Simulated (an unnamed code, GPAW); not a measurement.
# Geometry or basis: what sets the conductance of disilanedithiol between two Au chains, part 2 of 4

Wanted: T(E) of disilanedithiol between two Au chains at a relaxed geometry in two programs, beside the unrelaxed structure.

GPAW 26.7.0 and the unnamed code; unnamed-code plane waves; relaxation of the junction with the lead ends held; PAW set soft_1 (the session's first sound run).

So far. Step 2 (Relaxing the atoms): The relaxation lowered the energy of the cell by 1.43 eV.

## 3. Plane waves, PBE

Plane waves give the reference curve, free of the bias of atom-centred orbitals.

This step: unnamed-code plane waves; Landauer transmission by layers, zero bias; PAW set soft_1 (unnamed code).

Input file input.yaml:

```yaml
crystal:
  lattice:
    - [13.4022457903, 0.0, 0.0]
    - [0.0, 10.8560781198, 0.0]
    - [0.0, 0.0, 36.5163579055]
  atoms:
    - { symbol: Au, position: [0.5, 0.5, 0.0356004836] }
    - { symbol: Au, position: [0.5, 0.5, 0.1068014507] }
    - { symbol: Au, position: [0.5, 0.5, 0.1780024179] }
    - { symbol: Au, position: [0.5, 0.5, 0.2492033851] }
    - { symbol: Au, position: [0.4417441803, 0.3963183642, 0.3089342796] }
    - { symbol: Au, position: [0.4498421172, 0.4844251371, 0.3743467172] }
    - { symbol: S, position: [0.3911991316, 0.4961704831, 0.4322546776] }
    - { symbol: H, position: [0.4921485254, 0.2785847777, 0.4690471091] }
    - { symbol: Si, position: [0.4953237133, 0.4162068549, 0.4703673112] }
    - { symbol: H, position: [0.6001773845, 0.4588339979, 0.4649598983] }
    - { symbol: H, position: [0.3254985069, 0.438851895, 0.5309349394] }
    - { symbol: Si, position: [0.4326930991, 0.4767613755, 0.5294664078] }
    - { symbol: H, position: [0.4402077695, 0.6127887707, 0.5347429364] }
    - { symbol: S, position: [0.5214981899, 0.3722983935, 0.5675683517] }
    - { symbol: Au, position: [0.4982311426, 0.4394641125, 0.6255081821] }
    - { symbol: Au, position: [0.4306989613, 0.4084893448, 0.6908904178] }
    - { symbol: Au, position: [0.5, 0.5, 0.7507966149] }
    - { symbol: Au, position: [0.5, 0.5, 0.8219975821] }
    - { symbol: Au, position: [0.5, 0.5, 0.8931985493] }
    - { symbol: Au, position: [0.5, 0.5, 0.9643995164] }
kpoints:
  mp_grid: { grid: [1, 1, 2] }
hamiltonian:
  xc: pbe
  pseudopotentials: { kind: paw, paw: { folder: soft_1 } }
scf:
  occupations: { method: fermi_dirac, width: 0.1 }
output:
  transmission:
    leads: [[0, 1]]
    e_range: [-2, 2]
    de: 0.025
    kmesh: [1, 1]
    reduced_basis: true
  write_potential: true
  write_density: true
  volumetric_format: npy
```

Started as:

```console
dft run input.yaml --threads 4 --pin off --max-ram 8192MiB --backend cpu --events-out ev --progress --plain --runs-dir out
```

Numbers of over 12 decimals in the logs are rounded to 6 here.

Log:

```text
[...]
Crystal: 20 atoms, lattice volume = 5312.978 Å³
Basis set: ecut = 420 eV, 103891 PW (Γ)
Bands: 152, of which v1, the nominal top of the filled ones, is band 126 counted from 1 (125 counted from 0)
Symmetry: 1 space group operations
[...]
k-points: 2
[...]
SCF iter   1: F=—  HF=-160942.615281 eV  |F-HF|=—  |Δ(HF+E_count)|=         —  Δρ=1.69e-2  dr2=1.89e1  ethr=3.10e-3  ⟨swp⟩=9.0  Hψ=1604  notcnv=0  defer=20
[...]
SCF iter  14: F=-160938.206514 eV  HF=-160938.206514 eV  |F-HF|=2.30e-7  |Δ(HF+E_count)|=   6.76e-7  Δρ=5.51e-7  dr2=2.90e-8  ethr=3.97e-11  ⟨swp⟩=21.5  Hψ=1630  notcnv=0
SCF 1 converged in 14 iterations: F = -160938.206514 eV  dr2 = 2.90e-8
[...]
transmission: 6 of 56 steps passed
transmission: 12 of 56 steps passed
[...]
transmission: 56 of 56 steps passed
WARN: The input density's exchange-correlation potential varies sharply where the density is thin. Do not read a vacuum level from v_tot or v_xc, or from such a field of the output density. On a cell that repeats whose density bears no net charge and no dipole along the vacuum's axis use v_es (v_loc + v_h of the components); under efield.dipole_correction with no amplitude use v_es + v_field, which holds any external [...]
SCF converged after 14 iterations
the last check of whether an eigenvalue changes by more than its tolerance under the output density was not made (no_room)
Free energy (F): -160938.206514 eV
[...]
Internal energy: -160937.766916 eV  (E = F + TS)
E sigma→0 (E₀):  -160937.986715 eV
Entropy (-TS):   -0.439598 eV (-21.980 meV/atom)
Fermi energy:    -4.995379 eV
[...]
--- Band table (eV) ---
  k-point 0: bands = [... 122 lower, -5.2896, -5.2527, -5.2050, -5.1392, -5.0260, -4.4716, -3.7732, -2.6736, ... 22 higher]
  k-point 1: bands = [... 122 lower, -5.2671, -5.2543, -5.2378, -5.2021, -4.8925, -4.5872, -3.6843, -2.8102, ... 22 higher]
--- Transmission ---
  basis      : 1277 plane waves across, 56 finite elements along
  points     : 1, standing for a mesh of 1 x 1
  filling    : by the input's occupations and mesh, since the crystals that have channels conduct as metals do. If one of these is a semiconductor, that mesh has misplaced its level
  energies   : 161 from -2.000000 to 2.000000 eV about the Fermi level, 0.025000 eV apart; the leads are filled to 0.000000 eV, and channels, transmission and decay are at 0.000000 eV
  crystal 0  : Au1, at the sites [0, 1], period 2.6000 Å, over 20.80 Å; its Hamiltonian steps by up to 19.0 meV
    offset         : up to 0.0000 Å between an atom of the period and one for which it stands
    filled         : 96.3 meV over the level at which it is neutral
    channels       : 1.000000e0 a spin
    conductance    : 5.4725e13 S/m² at 300 K; may be off by some 0.0 % by where its bands' edges are placed, 69.0 % from the distance to neutral
  junction   : crystal 0 to crystal 0, 0.70 to 34.61 Å
    transmission   : 4.829432e-1 a spin
    conductance    : 2.5513e13 S/m² at 300 K (2.5553e13 on every other energy)
    error estimate : 0.2 % from the energy spacing and 0.0 % from band edges of the leads and from resonances (wavevectors taken as independent; lower de), 10.5 % from the steps of its leads' Hamiltonians or their offsets (lay more layers), 16.2 % from the distance to neutral
    resistance     : 2.0922e-2 Ω µm² beyond half of each lead's own
```

Elapsed: 2.7 h, on 4 threads of Intel Xeon 6975P-C (Granite Rapids), shared host; peak memory 6.7 GiB.

This step gave:

```
lead level                                              : 0 eV from the Fermi level
transmission at the Fermi level (one spin)              : 0.4829
open channels of the lead at the Fermi level (one spin) : 1
step of the potential along the lead                    : 19 meV
offset of the lead                                      : 0 Å
filling of the lead less its bulk value, in size        : 96.3 meV
conductance                                             : 0.4791 G₀
```

One spin. The transmission, zone mean by energy, zero at the Fermi level:

```
energy (eV)  transmission, zone mean
     -2.000                    0.941
     -1.975                    1.000
     -1.800                    0.571
     -1.625                    0.998
     -1.600                    0.615
     -1.400                    0.942
     -1.200                    0.428
     -1.125                    0.912
     -1.000                    0.889
     -0.850                    0.991
     -0.800                    0.949
     -0.600                    0.292
     -0.400                    0.401
     -0.200                    0.665
      0.000                    0.483
      0.200                    0.234
      0.400                    0.109
      0.600                   0.0588
      0.800                   0.0369
      1.000                   0.0266
      1.200                   0.0217
      1.400                   0.0199
      1.600                   0.0205
      1.800                   0.0238
      2.000                   0.0319
```

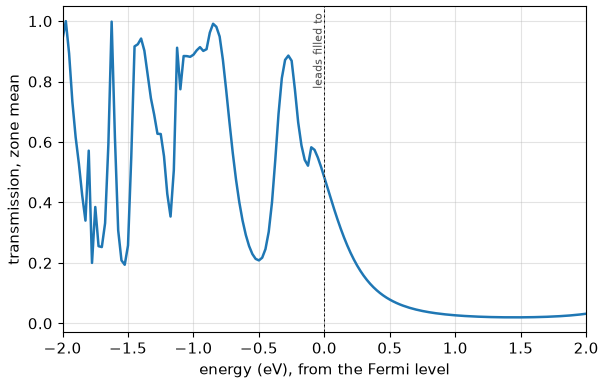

Transmission, zone mean, plotted against energy.

One spin. Table of open channels, zone mean by energy, zero at the Fermi level:

```
energy (eV)  open channels, zone mean
     -2.000                         3
     -1.500                         3
     -1.000                         6
     -0.500                         4
      0.000                         1
      0.500                         1
      1.000                         1
      1.500                         1
      2.000                         1
```

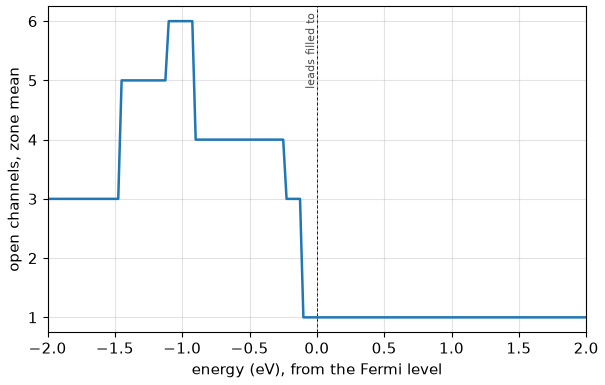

Open channels, zone mean against energy.

Crystal 0, spin -, k parallel (0, 0); distinct values, listed up to 1.5 1/Å. The Im kz of the slowest decaying states by energy, zero at the Fermi level:

```
energy (eV)  decay 1 (Å⁻¹)  decay 2 (Å⁻¹)  decay 3 (Å⁻¹)  decay 4 (Å⁻¹)
    -2.0000          0.625          0.713          0.713           1.42
    -1.7500          0.536          0.549          0.549           1.40
    -1.5000          0.231          0.231          0.424           1.38
    -1.2500          0.261           1.35           1.36           1.39
    -1.0000           1.33           1.34           1.37           1.44
    -0.7500          0.396           1.30           1.32           1.34
    -0.5000          0.587           1.28           1.29           1.32
    -0.2500          0.703           1.26           1.27           1.29
     0.0000          0.120          0.121          0.249          0.787
     0.2500          0.210          0.210          0.358          0.853
     0.5000          0.262          0.263          0.436          0.905
     0.7500          0.299          0.299          0.498          0.949
     1.0000          0.326          0.326          0.549          0.986
     1.2500          0.346          0.346          0.591           1.02
     1.5000          0.359          0.359          0.626           1.05
     1.7500          0.366          0.366          0.657           1.05
     2.0000          0.369          0.369          0.683           1.02
```

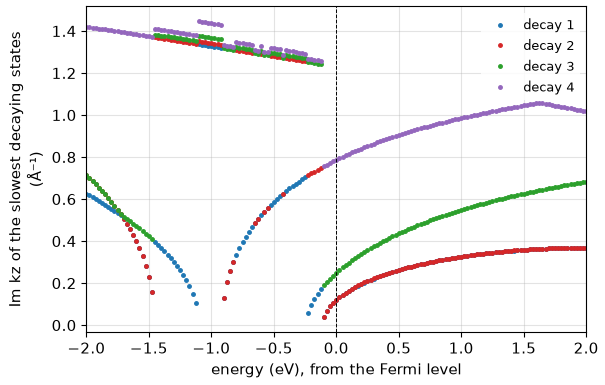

Im kz of the slowest decaying states against energy.

Crystal 0, spin -, k parallel (0, 0). Re kz of states that move upwards against energy, zero at the Fermi level:

```
energy (eV)  channel 1 (Å⁻¹)  channel 2 (Å⁻¹)  channel 3 (Å⁻¹)  channel 4 (Å⁻¹)  channel 5 (Å⁻¹)  channel 6 (Å⁻¹)
    -2.0000           -0.695           -0.695            0.643                -                -                -
    -1.7500           -0.615           -0.615            0.678                -                -                -
    -1.5000           -0.541           -0.541            0.715                -                -                -
    -1.2500           -0.469           -0.469            0.520            0.520            0.756                -
    -1.0000           -0.398           -0.398            0.215            0.805            0.904            0.904
    -0.7500           -0.325           -0.325            0.400            0.866                -                -
    -0.5000           -0.244           -0.244            0.519            0.955                -                -
    -0.2500           -0.141           -0.141            0.606             1.15                -                -
     0.0000            0.672                -                -                -                -                -
     0.2500            0.722                -                -                -                -                -
     0.5000            0.763                -                -                -                -                -
     0.7500            0.797                -                -                -                -                -
     1.0000            0.828                -                -                -                -                -
     1.2500            0.856                -                -                -                -                -
     1.5000            0.882                -                -                -                -                -
     1.7500            0.907                -                -                -                -                -
     2.0000            0.931                -                -                -                -                -
```

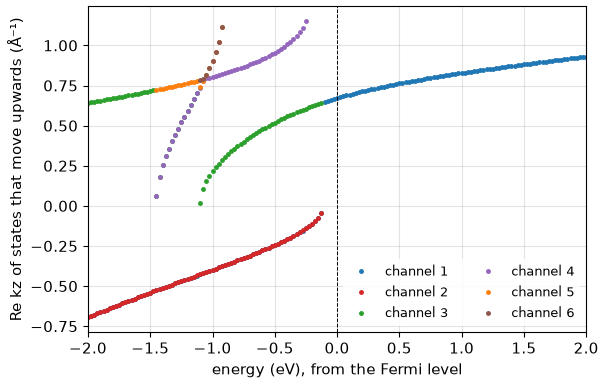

Re kz of states that move upwards against energy.

The electrostatic potential energy of an electron (with the applied field's), less the Fermi level, planar mean oscillates, so the rows of the table below give means over windows of 2.48 Å about each position, cut where the curve ends. Its first 14 maxima inside the range that stand out by 2 % of the span (Å: eV): 2.6: 6.15, 5.3: 6.11, 7.7: 6.04, 10.2: 5.77, 12.4: 5.80, 14.8: 5.77, 16.4: 5.22, 18.3: 5.61, 20.2: 5.22, 21.8: 5.77, 24.1: 5.79, 26.3: 5.77, 28.8: 6.04, 31.3: 6.11. Its first 14 minima: 1.3: 5.28, 3.9: 5.25, 6.6: 5.22, 9.1: 5.09, 11.2: 5.02, 13.7: 4.98, 16.1: 5.16, 17.1: 4.85, 19.4: 4.84, 20.4: 5.16, 22.8: 4.98, 25.3: 5.02, 27.5: 5.09, 29.9: 5.22.

Electrostatic potential energy of an electron (with the applied field's), less the Fermi level, planar mean against z; means over each step:

```
z (Å)  electrostatic potential energy of an electron (with the applied field's), less the Fermi level, planar mean (eV)
 1.24                                                                                                              5.70
 3.72                                                                                                              5.68
 6.20                                                                                                              5.65
 8.68                                                                                                              5.54
11.16                                                                                                              5.40
13.64                                                                                                              5.38
16.12                                                                                                              5.20
18.60                                                                                                              5.22
21.08                                                                                                              5.39
23.56                                                                                                              5.37
26.04                                                                                                              5.35
28.52                                                                                                              5.61
31.00                                                                                                              5.69
33.48                                                                                                              5.72
35.96                                                                                                              5.58
```

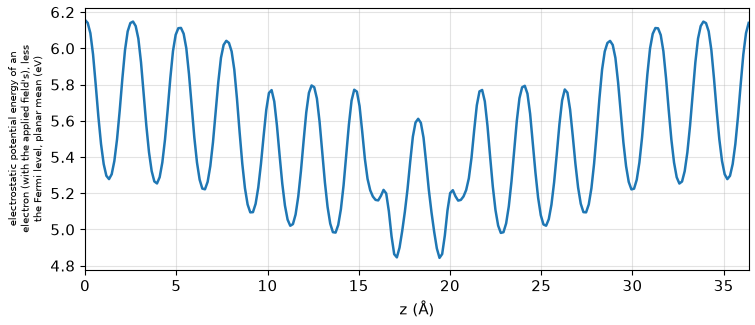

Electrostatic potential energy of an electron (with the applied field's), less the Fermi level, planar mean, plotted against z.

The valence density, planar mean oscillates, so the rows of the table below give means over windows of 2.48 Å about each position, cut where the curve ends. Its maxima inside the range that stand out by 2 % of the span (Å: e/Å³): 1.3: 0.119, 3.9: 0.118, 6.6: 0.117, 9.1: 0.118, 11.2: 0.119, 13.7: 0.118, 16.2: 0.0312, 20.3: 0.0312, 22.8: 0.118, 25.3: 0.119, 27.5: 0.118, 29.9: 0.117, 32.6: 0.118, 35.2: 0.119. Its minima: 2.6: 0.00848, 5.3: 0.00851, 7.7: 0.00864, 10.2: 0.0150, 12.4: 0.0113, 14.8: 0.0149, 18.3: 0.0120, 21.8: 0.0149, 24.0: 0.0113, 26.3: 0.0149, 28.8: 0.00864, 31.3: 0.00851, 33.9: 0.00848.

The valence density, planar mean by z; means over each step:

```
z (Å)  valence density, planar mean (e/Å³)
 1.24                               0.0523
 3.72                               0.0522
 6.20                               0.0521
 8.68                               0.0522
11.16                               0.0542
13.64                               0.0534
16.12                               0.0271
18.60                               0.0195
21.08                               0.0262
23.56                               0.0550
26.04                               0.0636
28.52                               0.0477
31.00                               0.0484
33.48                               0.0493
35.96                               0.0673
```

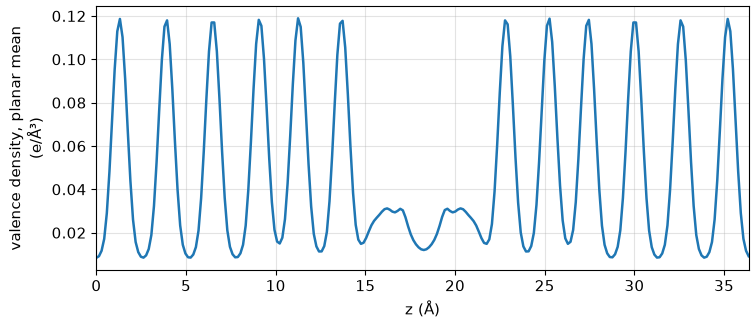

Valence density, planar mean against z.

The largest of the program's own error estimates on the conductance is 16 %. T at the Fermi level is 0.483 of 1 open channels a spin, without spin-orbit coupling, which is large for these atoms.

(Part 2 of 4 ends here.)

[Logs are printed without paths, hosts, clocks, repeated set-up lines and the standing remarks that a program may print on its own settings, such as how far it seeks lower states.]

[Hosts, paths, dates, database ids (printed as entryN), source tags and the programs' standing remarks are cut or masked in the printed files.]
